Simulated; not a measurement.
# NiBr3: from a guess to a relaxed structure, part 2 of 4

Aim: relax a trial structure of NiBr3 and see where it ends.

DFT PBE, scalar-relativistic, plane waves, PAW. Earlier steps stand in the parts before.

### 3 Relaxation on the finer mesh

Contents of input.yaml:

```yaml
crystal:
  lattice:
    - [5.1, 0.0, 0.0]
    - [0.0, 5.1, 0.0]
    - [0.0, 0.0, 5.1]
  atoms:
    - { symbol: Ni, position: [0.0, 0.0, 0.0] }
    - { symbol: Br, position: [0.5, 0.0, 0.0] }
    - { symbol: Br, position: [0.0, 0.5, 0.0] }
    - { symbol: Br, position: [0.0, 0.0, 0.5] }
basis:
  ecutwfc: 420
kpoints:
  mp_grid: { grid: [10, 10, 10] }
hamiltonian:
  xc: pbe
scf:
  occupations: { method: gaussian, width: 0.1 }
output:
  forces: true
  stress: true
  eigenvalues: true
relax:
  adjacent_minimum: "off"
  f_tol: 0.01
  max_steps: 80
  cell: { stress_tol: 0.05 }
```

The run is started by

```sh
> dft run input.yaml --threads 1 --pin off --max-ram 2048MiB --backend cpu --events-out ev --progress --plain --runs-dir out
```

The program printed:

```text
Warning: RAYON_NUM_THREADS=1 ignored (pool sized by the plan → 1); use --threads N
Engine: dft, aarch64-unknown-linux-gnu
Pseudopotentials: kind: paw
Pseudopotential: Ni, paw, valence charge 18, recommended cutoff 420 eV (normal), Ni.paw
Pseudopotential: Br, paw, valence charge 7, recommended cutoff 420 eV (normal), Br.paw
Functional definition: PBE
  parameter kappa = 0.804
  parameter beta = 0.06672455060314922
  exchange = pbe_x(kappa = kappa, mu = beta*pi^2/3)
  correlation = pbe_c(beta = beta)
Crystal: 4 atoms, lattice volume = 132.651 Å³
Basis set: ecut = 420 eV, 2553 PW (Γ), exchange–correlation on 72×72×72 points (8 copies of the dense FFT grid, shifted against one another)
Bands: 24, of which v1, the nominal top of the filled ones, is band 20 counted from 1 (19 counted from 0)
Symmetry: 48 space group operations
Space group: Pm-3m (ITA 221), of the structure as read, at distance tolerance 5.1e-5 Å
k-points: 56 of 1000
Non-local potential: Ni, projectors of the file, l = 0: 3, l = 1: 2, l = 2: 3, l = 3: 1
Non-local potential: Br, projectors of the file, l = 0: 2, l = 1: 2, l = 2: 2
PAW form: soft (Blöchl's): semilocal exchange-correlation on the pseudo side does not see the compensation charge
PAW one-centre angular grid: Ni, 590 points (default); XC on 64 Gauss nodes
PAW one-centre angular grid: Br, 110 points (default); XC on 64 Gauss nodes
Initial density: superposition of atomic densities (neutral atoms: chi_scale 0, normalization atom), corrected by the library's trained network
Initial wavefunctions: pseudopotential atomic-orbital guess
Functional: x = pbe(κ = 0.804, μ = 0.2195149727645171), c = pbe(β = 0.06672455060314922)
SCF iter   1: F=—  HF=-14189.282179 eV  |F-HF|=—  |Δ(HF+E_count)|=         —  Δρ=8.99e-3  dr2=3.16e-2  ethr=1.77e-3  ⟨swp⟩=6.4  Hψ=6755  notcnv=0
preconditioner: auto → LDOS  [metal: Δε(μ)=0.026 eV  Ē_g=8.794 eV  σ=0.100 eV  W_gap=0.15  n_scr=26 (ndim 8)  ℏωp=18.0 eV  f_vac=0.216  D(μ)=5.21/eV (n_scr^D=32)  β→1.0]
SCF iter   2: F=—  HF=-14189.282063 eV  |F-HF|=—  |Δ(HF+E_count)|=   1.16e-4  Δρ=4.61e-3  dr2=1.55e-2  ethr=8.10e-5  ⟨swp⟩=2.7  Hψ=2931  notcnv=0  defer=6
SCF iter   3: F=—  HF=-14189.280206 eV  |F-HF|=—  |Δ(HF+E_count)|=   1.86e-3  Δρ=4.71e-3  dr2=2.16e-2  ethr=3.97e-5  ⟨swp⟩=2.0  Hψ=2613  notcnv=0  defer=6
SCF iter   4: F=—  HF=-14189.279499 eV  |F-HF|=—  |Δ(HF+E_count)|=   7.07e-4  Δρ=3.31e-3  dr2=9.97e-3  ethr=3.97e-5  ⟨swp⟩=1.0  Hψ=1334  notcnv=0  defer=6
SCF iter   5: F=—  HF=-14189.278659 eV  |F-HF|=—  |Δ(HF+E_count)|=   8.40e-4  Δρ=7.61e-4  dr2=5.27e-4  ethr=2.56e-5  ⟨swp⟩=1.0  Hψ=1334  notcnv=0  defer=6
SCF iter   6: F=—  HF=-14189.278626 eV  |F-HF|=—  |Δ(HF+E_count)|=   3.38e-5  Δρ=1.22e-4  dr2=1.04e-5  ethr=1.35e-6  ⟨swp⟩=1.5  Hψ=1442  notcnv=0  defer=6
SCF iter   7: F=—  HF=-14189.278570 eV  |F-HF|=—  |Δ(HF+E_count)|=   5.59e-5  Δρ=6.45e-5  dr2=3.90e-6  ethr=2.67e-8  ⟨swp⟩=2.1  Hψ=1969  notcnv=0  defer=3
SCF iter   8: F=—  HF=-14189.278571 eV  |F-HF|=—  |Δ(HF+E_count)|=   1.41e-6  Δρ=2.00e-5  dr2=4.31e-7  ethr=1.00e-8  ⟨swp⟩=1.0  Hψ=1335  notcnv=0  defer=3
SCF iter   9: F=-14189.278571 eV  HF=-14189.278571 eV  |F-HF|=2.71e-8  |Δ(HF+E_count)|=   1.49e-7  Δρ=5.46e-6  dr2=3.16e-8  ethr=2.56e-10  ⟨swp⟩=6.5  Hψ=5599  notcnv=0
SCF 1 converged in 9 iterations: F = -14189.278571 eV  dr2 = 3.16e-8
relax step   1: F+E_penalty+E_count = -14189.27857122 eV  Δ(F+E_penalty+E_count) = +0.000e0 eV  max|allowed force component| = 3.451e-30 eV/Å  Δτ_max = 0.0000 Å  P = -3.132 GPa  Ω = 132.651 Å³  (9 SCF iters, dr2 threshold 1.00e-7 eV, accepted)
Crystal: 4 atoms, lattice volume = 121.103 Å³
Basis set: ecut = 420 eV, 2373 PW (Γ), exchange–correlation on 72×72×72 points (8 copies of the dense FFT grid, shifted against one another)
Initial density: handed on by an earlier stage of this run
Initial wavefunctions: those handed on with the density
SCF iter   1: F=—  HF=-14189.559035 eV  |F-HF|=—  |Δ(HF+E_count)|=         —  Δρ=3.94e-2  dr2=2.00e0  ethr=3.10e-3  ⟨swp⟩=5.8  Hψ=5615  notcnv=0
preconditioner: auto → LDOS  [metal: Δε(μ)=0.012 eV  Ē_g=9.208 eV  σ=0.100 eV  W_gap=0.07  n_scr=26 (ndim 8)  ℏωp=18.8 eV  f_vac=0.188  D(μ)=4.91/eV (n_scr^D=32)  β→1.0]
SCF iter   2: F=—  HF=-14189.353043 eV  |F-HF|=—  |Δ(HF+E_count)|=   2.06e-1  Δρ=1.01e-2  dr2=4.81e-2  ethr=3.10e-3  ⟨swp⟩=2.0  Hψ=1998  notcnv=0  defer=10
SCF iter   3: F=—  HF=-14189.428217 eV  |F-HF|=—  |Δ(HF+E_count)|=   7.52e-2  Δρ=8.10e-3  dr2=5.38e-2  ethr=1.23e-4  ⟨swp⟩=2.0  Hψ=2636  notcnv=0  defer=10
SCF iter   4: F=—  HF=-14189.423819 eV  |F-HF|=—  |Δ(HF+E_count)|=   4.40e-3  Δρ=2.26e-3  dr2=4.40e-3  ethr=1.23e-4  ⟨swp⟩=2.3  Hψ=2112  notcnv=0  defer=10
SCF iter   5: F=—  HF=-14189.423860 eV  |F-HF|=—  |Δ(HF+E_count)|=   4.16e-5  Δρ=7.24e-4  dr2=4.90e-4  ethr=1.13e-5  ⟨swp⟩=2.0  Hψ=1549  notcnv=0  defer=10
SCF iter   6: F=—  HF=-14189.423831 eV  |F-HF|=—  |Δ(HF+E_count)|=   2.88e-5  Δρ=1.09e-4  dr2=1.24e-5  ethr=1.26e-6  ⟨swp⟩=1.0  Hψ=1336  notcnv=0  defer=10
SCF iter   7: F=—  HF=-14189.423795 eV  |F-HF|=—  |Δ(HF+E_count)|=   3.66e-5  Δρ=1.18e-5  dr2=1.31e-7  ethr=1.03e-9  ⟨swp⟩=6.8  Hψ=7237  notcnv=0
SCF iter   8: F=-14189.423795 eV  HF=-14189.423795 eV  |F-HF|=1.29e-8  |Δ(HF+E_count)|=   2.57e-9  Δρ=3.18e-6  dr2=1.28e-8  ethr=3.35e-10  ⟨swp⟩=3.0  Hψ=4536  notcnv=0
SCF 2 converged in 8 iterations: F = -14189.423795 eV  dr2 = 1.28e-8
relax step   2: F+E_penalty+E_count = -14189.42379493 eV  Δ(F+E_penalty+E_count) = -1.452e-1 eV  max|allowed force component| = 7.593e-30 eV/Å  Δτ_max = 0.0000 Å  P = -0.617 GPa  Ω = 121.103 Å³  energy of the carried Pulay correction = +1.034e-3 eV  (8 SCF iters, dr2 threshold 4.00e-7 eV, accepted)
Crystal: 4 atoms, lattice volume = 118.572 Å³
Basis set: ecut = 420 eV, 2325 PW (Γ), exchange–correlation on 72×72×72 points (8 copies of the dense FFT grid, shifted against one another)
iter 1 solved again at ethr=2.69e-4 eV; its pass at ethr=3.10e-3 eV (dr2=1.05e-1 eV) is discarded
SCF iter   1: F=—  HF=-14189.435132 eV  |F-HF|=—  |Δ(HF+E_count)|=         —  Δρ=9.20e-3  dr2=1.07e-1  ethr=2.69e-4  ⟨swp⟩=1.0  Hψ=7073  notcnv=0
preconditioner: auto → LDOS  [metal: Δε(μ)=0.010 eV  Ē_g=9.240 eV  σ=0.100 eV  W_gap=0.06  n_scr=26 (ndim 8)  ℏωp=19.0 eV  f_vac=0.188  D(μ)=3.91/eV (n_scr^D=26)  β→1.0]
SCF iter   2: F=—  HF=-14189.425043 eV  |F-HF|=—  |Δ(HF+E_count)|=   1.01e-2  Δρ=3.47e-3  dr2=7.86e-3  ethr=2.69e-4  ⟨swp⟩=2.0  Hψ=1592  notcnv=0
SCF iter   3: F=—  HF=-14189.428040 eV  |F-HF|=—  |Δ(HF+E_count)|=   3.00e-3  Δρ=2.03e-3  dr2=3.29e-3  ethr=2.01e-5  ⟨swp⟩=2.0  Hψ=2156  notcnv=0
SCF iter   4: F=—  HF=-14189.427747 eV  |F-HF|=—  |Δ(HF+E_count)|=   2.92e-4  Δρ=3.37e-4  dr2=7.66e-5  ethr=8.44e-6  ⟨swp⟩=1.2  Hψ=1379  notcnv=0
SCF iter   5: F=—  HF=-14189.427735 eV  |F-HF|=—  |Δ(HF+E_count)|=   1.22e-5  Δρ=1.94e-5  dr2=3.42e-7  ethr=1.03e-9  ⟨swp⟩=6.4  Hψ=8101  notcnv=0
SCF iter   6: F=—  HF=-14189.427736 eV  |F-HF|=—  |Δ(HF+E_count)|=   5.43e-7  Δρ=3.95e-5  dr2=1.87e-6  ethr=8.76e-10  ⟨swp⟩=5.7  Hψ=5752  notcnv=0  recentre
SCF iter   7: F=-14189.427736 eV  HF=-14189.427736 eV  |F-HF|=1.99e-9  |Δ(HF+E_count)|=   6.28e-8  Δρ=3.46e-6  dr2=6.99e-9  ethr=8.76e-10  ⟨swp⟩=3.3  Hψ=4935  notcnv=0
SCF 3 converged in 7 iterations: F = -14189.427736 eV  dr2 = 6.99e-9
relax step   3: F+E_penalty+E_count = -14189.42773568 eV  Δ(F+E_penalty+E_count) = -3.941e-3 eV  max|allowed force component| = 5.070e-30 eV/Å  Δτ_max = 0.0000 Å  P = +0.165 GPa  Ω = 118.572 Å³  energy of the carried Pulay correction = +1.273e-3 eV  (7 SCF iters, dr2 threshold 4.00e-7 eV, accepted)
Crystal: 4 atoms, lattice volume = 119.098 Å³
iter 1 solved again at ethr=1.19e-5 eV; its pass at ethr=3.10e-3 eV (dr2=4.64e-3 eV) is discarded
SCF iter   1: F=—  HF=-14189.428301 eV  |F-HF|=—  |Δ(HF+E_count)|=         —  Δρ=1.98e-3  dr2=4.95e-3  ethr=1.19e-5  ⟨swp⟩=1.0  Hψ=5918  notcnv=0
preconditioner: auto → LDOS  [metal: Δε(μ)=0.012 eV  Ē_g=9.220 eV  σ=0.100 eV  W_gap=0.07  n_scr=26 (ndim 8)  ℏωp=18.9 eV  f_vac=0.188  D(μ)=4.05/eV (n_scr^D=26)  β→1.0]
SCF iter   2: F=—  HF=-14189.427845 eV  |F-HF|=—  |Δ(HF+E_count)|=   4.56e-4  Δρ=7.48e-4  dr2=3.43e-4  ethr=1.19e-5  ⟨swp⟩=1.1  Hψ=1352  notcnv=0
SCF iter   3: F=—  HF=-14189.427973 eV  |F-HF|=—  |Δ(HF+E_count)|=   1.28e-4  Δρ=3.82e-4  dr2=1.19e-4  ethr=8.80e-7  ⟨swp⟩=2.0  Hψ=1933  notcnv=0
SCF iter   4: F=—  HF=-14189.427967 eV  |F-HF|=—  |Δ(HF+E_count)|=   5.71e-6  Δρ=3.35e-5  dr2=5.58e-7  ethr=3.05e-7  ⟨swp⟩=1.8  Hψ=1569  notcnv=0
SCF iter   5: F=—  HF=-14189.427946 eV  |F-HF|=—  |Δ(HF+E_count)|=   2.16e-5  Δρ=5.69e-6  dr2=1.67e-8  ethr=1.75e-10  ⟨swp⟩=7.7  Hψ=7113  notcnv=0
SCF iter   6: F=—  HF=-14189.427946 eV  |F-HF|=—  |Δ(HF+E_count)|=   6.70e-8  Δρ=9.25e-6  dr2=9.84e-8  ethr=4.29e-11  ⟨swp⟩=2.0  Hψ=2392  notcnv=0  recentre
SCF iter   7: F=-14189.427946 eV  HF=-14189.427946 eV  |F-HF|=6.68e-10  |Δ(HF+E_count)|=   1.97e-9  Δρ=8.89e-7  dr2=6.52e-10  ethr=4.29e-11  ⟨swp⟩=2.8  Hψ=4528  notcnv=0
SCF 4 converged in 7 iterations: F = -14189.427946 eV  dr2 = 6.52e-10
relax step   4: F+E_penalty+E_count = -14189.42794582 eV  Δ(F+E_penalty+E_count) = -2.101e-4 eV  max|allowed force component| = 1.024e-30 eV/Å  Δτ_max = 0.0000 Å  P = -0.006 GPa  Ω = 119.098 Å³  energy of the carried Pulay correction = +1.223e-3 eV  (7 SCF iters, dr2 threshold 6.83e-8 eV, accepted)
Initial wavefunctions: pseudopotential atomic-orbital guess (no wavefunctions were taken with the density)
iter 1 solved again at ethr=7.57e-7 eV; its pass at ethr=3.10e-3 eV (dr2=2.95e-4 eV) is discarded
SCF iter   1: F=—  HF=-14189.426163 eV  |F-HF|=—  |Δ(HF+E_count)|=         —  Δρ=9.26e-5  dr2=2.75e-6  ethr=7.57e-7  ⟨swp⟩=3.7  Hψ=10637  notcnv=0
preconditioner: auto → LDOS  [metal: Δε(μ)=0.031 eV  Ē_g=9.212 eV  σ=0.100 eV  W_gap=0.17  n_scr=26 (ndim 8)  ℏωp=18.9 eV  f_vac=0.189  D(μ)=3.98/eV (n_scr^D=26)  β→1.0]
SCF iter   2: F=—  HF=-14189.426212 eV  |F-HF|=—  |Δ(HF+E_count)|=   4.96e-5  Δρ=1.05e-3  dr2=1.08e-3  ethr=7.04e-9  ⟨swp⟩=3.0  Hψ=3030  notcnv=0
SCF iter   3: F=—  HF=-14189.426142 eV  |F-HF|=—  |Δ(HF+E_count)|=   7.01e-5  Δρ=3.64e-4  dr2=1.61e-4  ethr=7.04e-9  ⟨swp⟩=2.5  Hψ=2514  notcnv=0
SCF iter   4: F=—  HF=-14189.426141 eV  |F-HF|=—  |Δ(HF+E_count)|=   9.34e-7  Δρ=2.43e-4  dr2=4.47e-5  ethr=7.04e-9  ⟨swp⟩=2.0  Hψ=2440  notcnv=0
SCF iter   5: F=—  HF=-14189.426136 eV  |F-HF|=—  |Δ(HF+E_count)|=   5.07e-6  Δρ=9.93e-6  dr2=1.75e-8  ethr=7.04e-9  ⟨swp⟩=2.0  Hψ=2437  notcnv=0
SCF iter   6: F=—  HF=-14189.426137 eV  |F-HF|=—  |Δ(HF+E_count)|=   2.49e-7  Δρ=6.33e-7  dr2=2.67e-10  ethr=4.50e-11  ⟨swp⟩=2.3  Hψ=2312  notcnv=0
SCF iter   7: F=-14189.426137 eV  HF=-14189.426137 eV  |F-HF|=8.19e-11  |Δ(HF+E_count)|=  2.96e-10  Δρ=1.32e-7  dr2=5.83e-12  ethr=1.00e-12  ⟨swp⟩=4.1  Hψ=6621  notcnv=0
SCF 5 converged in 7 iterations: F = -14189.426137 eV  dr2 = 5.83e-12
relax step   5: F+E_penalty+E_count = -14189.42613665 eV  Δ(F+E_penalty+E_count) = +1.809e-3 eV  max|allowed force component| = 1.767e-30 eV/Å  Δτ_max = 0.0000 Å  P = +0.006 GPa  Ω = 119.098 Å³  stress off target by 5.68e-3 GPa  SCF on the basis re-selected at this cell (its energy is not comparable with the rows above)  (7 SCF iters)
basis re-selected at this cell: Δ(F+E_penalty+E_count) = +1.809e-3 eV, ΔP = +0.011 GPa vs the last step (what re-selecting the basis moved, of the pressure what is left beyond the Pulay correction that the steps carried, after the strain that the cell walked since its last selection, with what the two solves' SCF thresholds leave and, on support functions, any second-order correction that the steps lacked; it is no measure of the basis error at this ecutwfc). This SCF's stress stands 5.68e-3 GPa from its target on what of the cell is left free (relax.cell.stress_tol is 5.00e-2 GPa) and its largest allowed force component is 1.77e-30 eV/Å (relax.f_tol is 1.00e-2 eV/Å): within both
SCF converged after 7 iterations
Free energy (F): -14189.426137 eV
Harris-Foulkes:  -14189.426137 eV  (|F-HF|=8.19e-11)
Internal energy: -14189.406251 eV  (E = F + TS)
E sigma→0 (E₀):  -14189.416194 eV
Entropy (-TS):   -0.019886 eV (-4.972 meV/atom)
Fermi energy:    2.501804 eV
--- Per-component energies (eV) ---
  E_band       = -618.128411
  E_kinetic    = 677.849537
  E_local      = -7153.997090  (includes V_loc(G=0)·N_el)
  E_nonlocal   = 853.870098
  E_hartree    = 2994.082749
  E_xc         = -872.996124
  E_vxc        = -413.255145  (∫ρ·V_xc dr)
  E_paw        = -8375.870233  (= ΣΔE_a)
  E_vpaw       = -570.761778  (= ΣTr[D̂ρ^β])
  E_aug_tail   = 0.000465  (compensation charges beyond the density's cutoff)
  E_ewald      = -2312.345653
  E_smearing   = -0.019886  (= −TS)
  E_closure    = 0.000000  (closes the sum)
  Σ components = -14189.426137   (vs F -14189.426137, Δ=0.00e0)
--- Forces (eV/Å), atoms counted from 1 ---
  atom   1  Ni     0.00000000     0.00000000     0.00000000
  atom   2  Br     0.00000000    -0.00000000     0.00000000
  atom   3  Br     0.00000000    -0.00000000    -0.00000000
  atom   4  Br     0.00000000     0.00000000     0.00000000
  max |Σ_I F_I| component: 3.45e-30 eV/Å
--- Stress (GPa, compression-positive) ---
        0.005682       0.000000      -0.000000
        0.000000       0.005682       0.000000
       -0.000000       0.000000       0.005682
  P = ⅓ Tr σ = 0.0057 GPa (0.057 kbar)
--- Band table (eV; the first three rows and the last of 56) ---
  k-point 0: bands = ["-100.2430", "-60.6565", "-60.6565", "-60.6565", "-12.3277", "-11.1175", "-11.1175", "-1.4220", "-1.4220", "-1.4220", "1.2227", "1.2227", "1.2227", "1.4364", "1.4364", "1.6059", "1.6059", "1.6059", "2.0153", "2.0153", "2.0153", "5.2350", "8.1956", "10.9574"]
  k-point 1: bands = ["-100.2430", "-60.6565", "-60.6565", "-60.6565", "-12.3033", "-11.1413", "-11.1165", "-1.4692", "-1.3967", "-1.3967", "1.0762", "1.0762", "1.2231", "1.3099", "1.4364", "1.5794", "1.6920", "1.6920", "2.0400", "2.0400", "2.0649", "5.4663", "8.3376", "10.9808"]
  k-point 2: bands = ["-100.2430", "-60.6565", "-60.6565", "-60.6565", "-12.2338", "-11.2095", "-11.1138", "-1.5846", "-1.3252", "-1.3252", "0.8084", "0.8084", "1.0422", "1.2241", "1.4363", "1.5117", "1.7892", "1.7892", "2.1121", "2.1121", "2.1501", "6.0992", "8.7276", "11.0226"]
  k-point 55: bands = ["-100.2430", "-60.6565", "-60.6565", "-60.6565", "-11.4324", "-11.4324", "-11.4324", "-3.7515", "-1.0146", "-1.0146", "-0.8549", "-0.8549", "-0.8549", "2.0834", "2.0834", "2.0834", "2.6974", "2.6974", "2.6974", "4.4292", "4.4292", "8.7213", "9.1739", "9.1739"]
--- Relaxed structure (4 steps of the walk, 4 accepted, 1 SCFs on fresh bases) ---
  F+E_penalty+E_count = -14189.42613665 eV   max|allowed force component| = 1.767e-30 eV/Å   (the final SCF, on the basis selected at the relaxed cell)
  cell:  # Å, volume = 119.0981 Å³
    - [4.920035807772059, 5.7777898331617076e-34, -1.2839532962581568e-33]
    - [-1.925929944387236e-34, 4.920035807772059, 0.0]
    - [-1.2839532962581568e-33, 0.0, 4.920035807772059]
  atoms:
    - { symbol: Ni, position: [-3.5441209436830368e-47, 4.941644975103792e-48, -1.6099476841967108e-48] }
    - { symbol: Br, position: [0.5, 7.440976952896673e-48, 5.345529420184391e-49] }
    - { symbol: Br, position: [2.6006000629197064e-47, 0.5, 5.366492280655703e-49] }
    - { symbol: Br, position: [3.431829887758379e-47, -1.5003818001333235e-47, 0.5] }
```

Run time: 67 s. Hardware: 1 thread of Arm Neoverse V1, shared host; peak memory 0.45 GiB.

Relaxation path:

```csv
step,energy from step 1 (eV/cell),largest force component (eV/Å),pressure (GPa),volume (Å³)
1,0.0000,0.0000,-3.13,132.65
2,-0.1452,0.0000,-0.62,121.10
3,-0.1492,0.0000,0.17,118.57
4,-0.1494,0.0000,-0.01,119.10
5,-0.1476,0.0000,0.01,119.10
```

Step 1 is the start. Step 5 repeats the geometry before it on a plane-wave basis chosen anew for that cell, so its energy need not be comparable with the rows above.

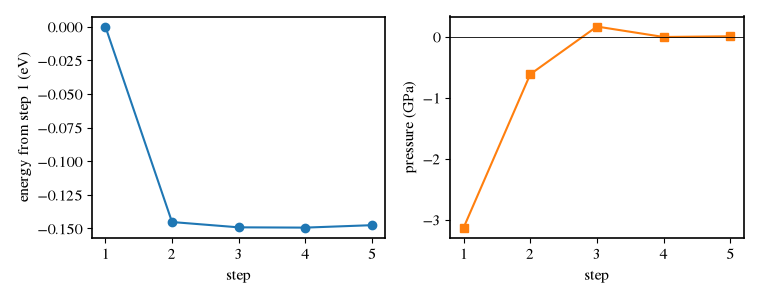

Energy and pressure along the relaxation.

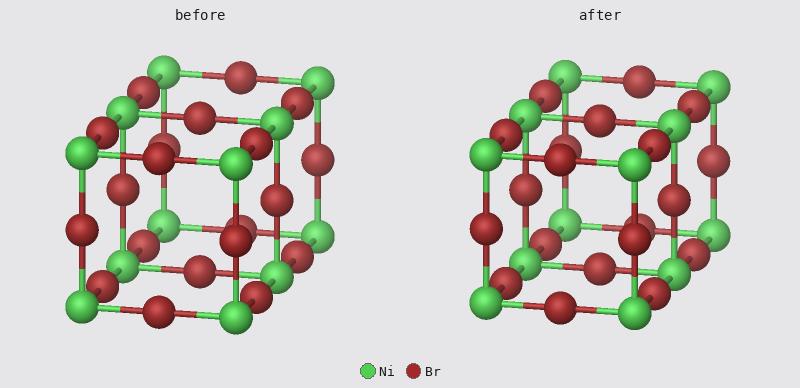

The structure before (left) and after (right) the relaxation, drawn at the same scale.

|  | before | after | change |
| --- | --- | --- | --- |
| a (Å) | 5.100 | 4.920 | -3.5 % |
| b (Å) | 5.100 | 4.920 | -3.5 % |
| c (Å) | 5.100 | 4.920 | -3.5 % |
| volume (Å³/atom) | 33.16 | 29.77 | -10.2 % |
| shortest distance (Å) | 2.550 | 2.460 | -3.5 % |
| space group (0.01 Å) | Pm-3m | Pm-3m | same |

The run keeps the 48 symmetry operations of the start, so it could not have lowered the symmetry.

### 4 Relaxation repeated from the relaxed cell

Changes to input.yaml since step 3:

```diff
@@ -2,5 +2,5 @@
   lattice:
-    - [5.1, 0.0, 0.0]
-    - [0.0, 5.1, 0.0]
-    - [0.0, 0.0, 5.1]
+    - [4.9200358078, 0.0, 0.0]
+    - [0.0, 4.9200358078, 0.0]
+    - [0.0, 0.0, 4.9200358078]
   atoms:
@@ -22,2 +22,6 @@
   eigenvalues: true
+  write_density: true
+  write_potential: true
+  elf: true
+  volumetric_format: npy
 relax:
```

The run is started by

```sh
> dft run input.yaml --threads 1 --pin off --max-ram 2048MiB --backend cpu --events-out ev --progress --plain --runs-dir out
```

The program printed, shortened:

```text
Warning: RAYON_NUM_THREADS=1 ignored (pool sized by the plan → 1); use --threads N
[...]
[... 4 set-up lines as earlier in the session ...]
[...]
Crystal: 4 atoms, lattice volume = 119.098 Å³
[...]
--- Relaxed structure (1 steps of the walk, 1 accepted, 1 SCFs on fresh bases) ---
  F+E_penalty+E_count = -14189.42613665 eV   max|allowed force component| = 5.744e-30 eV/Å   (the final SCF, on the basis selected at the relaxed cell)
  cell:  # Å, volume = 119.0981 Å³
    - [4.9200358078, 0.0, 0.0]
    - [0.0, 4.9200358078, 0.0]
    - [0.0, 0.0, 4.9200358078]
  atoms:
    - { symbol: Ni, position: [0.0, 0.0, 0.0] }
    - { symbol: Br, position: [0.5, 0.0, 0.0] }
    - { symbol: Br, position: [0.0, 0.5, 0.0] }
    - { symbol: Br, position: [0.0, 0.0, 0.5] }
```

It took 28 s on 1 thread of Arm Neoverse V1, shared host; peak memory 0.44 GiB.

The steps of the relaxation:

```csv
step,E - E(step 1) (eV/cell),largest force component (eV/Å),pressure (GPa),volume (Å³)
1,0.0000,0.0000,0.01,119.10
2,0.0000,0.0000,0.01,119.10
```

Step 1 is the start. Step 2 repeats the geometry before it on a plane-wave basis chosen anew for that cell, so its energy need not be comparable with the rows above.

|  | before | after | change |
| --- | --- | --- | --- |
| a (Å) | 4.920 | 4.920 | 0.0 % |
| b (Å) | 4.920 | 4.920 | 0.0 % |
| c (Å) | 4.920 | 4.920 | 0.0 % |
| volume (Å³/atom) | 29.77 | 29.77 | 0.0 % |
| shortest distance (Å) | 2.460 | 2.460 | 0.0 % |
| space group (0.01 Å) | Pm-3m | Pm-3m | same |

The run keeps the 48 symmetry operations of the start, so it could not have lowered the symmetry.

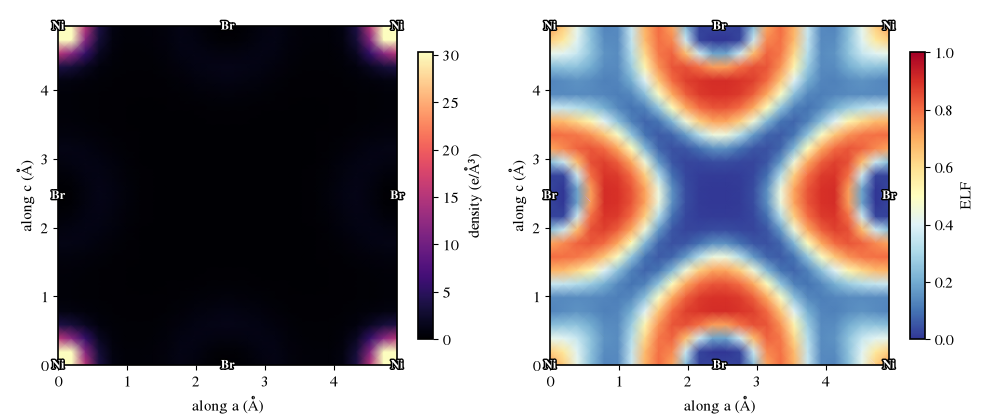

Density (left) and ELF (right) in a lattice plane of the grid's cell (edges 4.92 and 4.92 Å, at 0.000 of the third edge), which holds Ni and Br. Only atoms in the plane are labelled; the density scale stops at 30.27 e/Å³. Both are smooth fields of the valence electrons: close to the nuclei they are not physical.

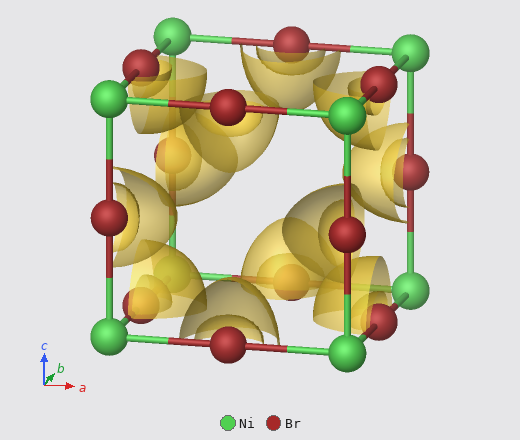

Surface of ELF = 0.74, drawn in one cell.

The highest ELF values outside the cores: 0.91 beside Br, off the lines to its neighbours, 0.8 Å from Br; 0.80 in the shell around Br, 0.9 Å from Br.

[end of part 2 of 4]
